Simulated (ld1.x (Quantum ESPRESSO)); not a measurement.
# Cadmium: generating and testing a PAW potential

Aim: build the potential from the settings below, then test how well it stands in for the atom: other configurations, scattering, ghost states and the plane-wave cutoff that it needs.

The numbers are computed with ld1.x (Quantum ESPRESSO) 7.5 (LDA (PW92), scalar-relativistic, spin-unpolarised reference atom).

**1. Settings**

Typed settings, in words:

| Item | Value |
| --- | --- |
| element | cadmium (Cd, Z = 48) |
| type | PAW |
| frozen core | [Ar] 3d10 |
| valence charge | 20 |
| reference configuration | 4s2 4p6 4d10 5s2 5p0 |
| partial waves | 4s (bound): rcut 1.25, rcutus 1.50 bohr; 5s (bound): rcut 1.25, rcutus 1.50 bohr; 4p (bound): rcut 1.40, rcutus 1.45 bohr; 5p (bound, empty): rcut 1.40, rcutus 1.45 bohr; 4d (bound): rcut 1.55, rcutus 1.85 bohr; 4d channel at -0.55 Ry: rcut 1.55, rcutus 1.85 bohr |
| local potential | all-electron potential smoothed inside 1.20 bohr (lloc = -1) |
| core correction | a·sin(br)/r model core, default radius (core density twice the valence density) |
| augmentation charge | BESSEL, radius 1.25 bohr |

**2. Generation**

Cd.in reads:

```
 &input
   title='Cd', zed=48., rel=1, dft='PW', iswitch=3,
   config='[Kr] 4d10 5s2 5p0',
   nld=3, rlderiv=2.00, eminld=-10.0, emaxld=5.0, deld=0.04
 /
 &inputp
   pseudotype=3, lpaw=.true., tm=.true., lloc=-1, rcloc=1.20,
   nlcc=.true.,
   which_augfun='BESSEL', rmatch_augfun=1.25,
   file_pseudopw='Cd.UPF', file_wfcaegen='ae.wfc', file_wfcncgen='nc.wfc', file_beta='beta', file_chi='chi', file_wfcusgen='us.wfc'
 /
6
4S  1  0   2.00   0.00  1.25  1.50  0.0
5S  2  0   2.00   0.00  1.25  1.50  0.0
4P  2  1   6.00   0.00  1.40  1.45  0.0
5P  3  1   0.00   0.00  1.40  1.45  0.0
4D  3  2  10.00   0.00  1.55  1.85  0.0
4D  3  2   0.00  -0.55  1.55  1.85  0.0
 &test
   configts(1)='4s2 4p6 4d10 5s2 5p0'
 /
```

Run with:

```bash
$ ld1.x < Cd.in > Cd.out
```

Output in Cd.out (without the banner and most projector matrices):

```text
     Program LD1 v.7.5
     --------------------------- All-electron run ----------------------------

     Cd
     scalar relativistic calculation

     atomic number is 48.00
     dft =PW   lsd =0 sic =0 latt =0  beta=0.20 tr2=1.0E-14
     Exchange-correlation= PW
                           (   1   4   0   0   0   0   0)
     mesh =1239 r(mesh) =  99.86297 a.u. xmin = -7.00 dx = 0.01250
     1 Ry =  13.60569312 eV, c = 137.03599908

     n l     nl                  e(Ry)          e(Ha)          e(eV)
     1 0     1S 1( 2.00)     -1947.2309      -973.6155    -26493.4263
     2 0     2S 1( 2.00)      -289.1565      -144.5783     -3934.1749
     2 1     2P 1( 6.00)      -259.6245      -129.8122     -3532.3707
     3 0     3S 1( 2.00)       -53.8558       -26.9279      -732.7459
     3 1     3P 1( 6.00)       -44.1678       -22.0839      -600.9339
     4 0     4S 1( 2.00)        -7.7794        -3.8897      -105.8447
     4 1     4P 1( 6.00)        -4.9236        -2.4618       -66.9889
     3 2     3D 1(10.00)       -28.9583       -14.4792      -393.9978
     4 2     4D 1(10.00)        -0.8745        -0.4373       -11.8986
     5 0     5S 1( 2.00)        -0.4377        -0.2188        -5.9551
     5 1     5P 1( 0.00)        -0.0974        -0.0487        -1.3257

     final scf error:  2.3E-15 reached in  26 iterations

     Etot =  -11179.222207 Ry,   -5589.611104 Ha, -152101.066704 eV

     Ekin =   11629.846639 Ry,    5814.923319 Ha,  158232.124436 eV
     Encl =  -27039.616943 Ry,  -13519.808471 Ha, -367892.730286 eV
     Eh   =    4528.955143 Ry,    2264.477571 Ha,   61619.573839 eV
     Exc  =    -298.407046 Ry,    -149.203523 Ha,   -4060.034694 eV

     normalization and overlap integrals

     s(1S/1S) =  1.000000  <r> =   0.0304  <r2> =    0.0013  r(max) =   0.0198
     s(2S/2S) =  1.000000  <r> =   0.1318  <r2> =    0.0205  r(max) =   0.1112
     s(2P/2P) =  1.000000  <r> =   0.1149  <r2> =    0.0161  r(max) =   0.0888
     s(3S/3S) =  1.000000  <r> =   0.3590  <r2> =    0.1474  r(max) =   0.3259
     s(3P/3P) =  1.000000  <r> =   0.3576  <r2> =    0.1484  r(max) =   0.3178
     s(4S/4S) =  1.000000  <r> =   0.8785  <r2> =    0.8751  r(max) =   0.7916
     s(4P/4P) =  1.000000  <r> =   0.9598  <r2> =    1.0568  r(max) =   0.8427
     s(3D/3D) =  1.000000  <r> =   0.3350  <r2> =    0.1335  r(max) =   0.2668
     s(4D/4D) =  1.000000  <r> =   1.2923  <r2> =    2.0439  r(max) =   0.9790
     s(5S/5S) =  1.000000  <r> =   2.8669  <r2> =    9.5132  r(max) =   2.3194
     s(5P/5P) =  1.000000  <r> =   4.3464  <r2> =   22.7000  r(max) =   3.2505

     ------------------------ End of All-electron run ------------------------

     --------------------- Generating PAW atomic setup --------------------

      Generating local potential from pseudized AE potential:
      Matching radius rcloc =   1.2000

      Local pseudo, rcloc= 1.196 Estimated cut-off energy=    17.67 Ry

      Computing core charge for nlcc:

       r > 0.57 : true rho core
       r < 0.57 : rho core = a sin(br)/r    a=  49.15  b=   4.73

      Integrated core pseudo-charge :   7.56
      Wfc-us  4S rcutus= 1.498  Estimated cut-off energy=    24.91 Ry
      Wfc-us  5S rcutus= 1.498  Estimated cut-off energy=    50.51 Ry
      Wfc-us  4P rcutus= 1.461  Estimated cut-off energy=    39.71 Ry
      Wfc-us  5P rcutus= 1.461  Estimated cut-off energy=    72.24 Ry
      Wfc-us  4D rcutus= 1.829  Estimated cut-off energy=    35.25 Ry
      Wfc-us  4D rcutus= 1.829  Estimated cut-off energy=    37.91 Ry

     Required augmentation: BESSEL   radius:    1.250000
     Suggested rho cutoff for augmentation:  62.83 Ry

     Estimated PAW energy = -595.936532 Ryd

     The PAW screened D coefficients
    15.15478     8.71783     0.00000     0.00000     0.00000     0.00000
     8.71783     4.28296     0.00000     0.00000     0.00000     0.00000
     0.00000     0.00000     2.24095     1.32323     0.00000     0.00000
     0.00000     0.00000     1.32323     0.37576     0.00000     0.00000
     0.00000     0.00000     0.00000     0.00000    -0.56817    -0.29322
     0.00000     0.00000     0.00000     0.00000    -0.29322    -0.14892

     The PAW descreened D coefficients (US)
     7.23635     2.03452     0.00000     0.00000     0.00000     0.00000
     2.03452     0.35632     0.00000     0.00000     0.00000     0.00000
     0.00000     0.00000     3.63793    -0.19564     0.00000     0.00000
     0.00000     0.00000    -0.19564    -0.40135     0.00000     0.00000
     0.00000     0.00000     0.00000     0.00000     7.75895     4.50475
     0.00000     0.00000     0.00000     0.00000     4.50475     2.61529

     ------------------- End of pseudopotential generation -------------------

     [... the all-electron block is printed once more ...]


     Computing logarithmic derivative in   2.00886
     Computing logarithmic derivative in   2.00886
     Computing the partial wave expansion
     R is outside the sphere for l=    0 j= 0.00
     R is outside the sphere for l=    0 j= 0.00
     R is outside the sphere for l=    1 j= 0.00
     R is outside the sphere for l=    1 j= 0.00
     R is outside the sphere for l=    2 j= 0.00
     R is outside the sphere for l=    2 j= 0.00

     ---------------------- Testing the pseudopotential ----------------------

     Cd
     scalar relativistic calculation

     atomic number is 48.00   valence charge is 20.00
     dft = SLA  PW   NOGX NOGC   lsd =0 sic =0 latt =0  beta=0.20 tr2=1.0E-14
     mesh =1239 r(mesh) =  99.86297 xmin = -7.00 dx = 0.01250

     n l     nl             e AE (Ry)        e PS (Ry)    De AE-PS (Ry)
     1 0     4S   1( 2.00)       -7.77944       -7.77939       -0.00006
     2 1     4P   1( 6.00)       -4.92359       -4.92353       -0.00006
     3 2     4D   1(10.00)       -0.87453       -0.87448       -0.00005
     2 0     5S   1( 2.00)       -0.43769       -0.43768       -0.00001
     3 1     5P   1( 0.00)       -0.09743       -0.09743       -0.00001

     eps = 3.0E-15  iter =  6

     Etot =  -11179.222207 Ry,   -5589.611104 Ha, -152101.066704 eV
     Etotps =  -595.936476 Ry,    -297.968238 Ha,   -8108.128815 eV

     Ekin =     447.980235 Ry,     223.990118 Ha,    6095.081608 eV
     Encl =   -1036.750253 Ry,    -518.375127 Ha,  -14105.705792 eV
     Ehrt =     291.240781 Ry,     145.620390 Ha,    3962.532686 eV
     Ecxc =    -298.407239 Ry,    -149.203619 Ha,   -4060.037318 eV
     (Ecc =     -22.800924 Ry,     -11.400462 Ha,    -310.222378 eV)

     ---------------------- End of pseudopotential test ----------------------
```

It took 2.6 s on 1 thread of Intel Xeon 6975P-C, shared host. This counts the later configuration tests of the new file too.

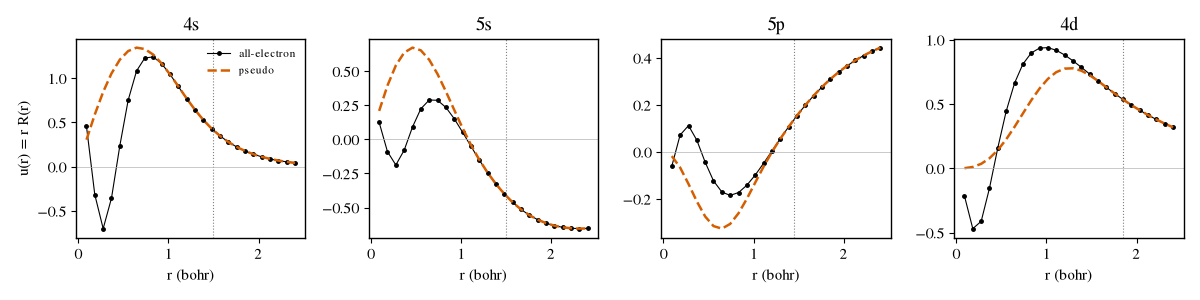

All-electron and pseudo partial waves (4s, 5s, 5p, 4d), with the matching radii dotted. The curves join 26 sampled radii, too few to resolve the innermost nodes.

[end of part 1 of 2]
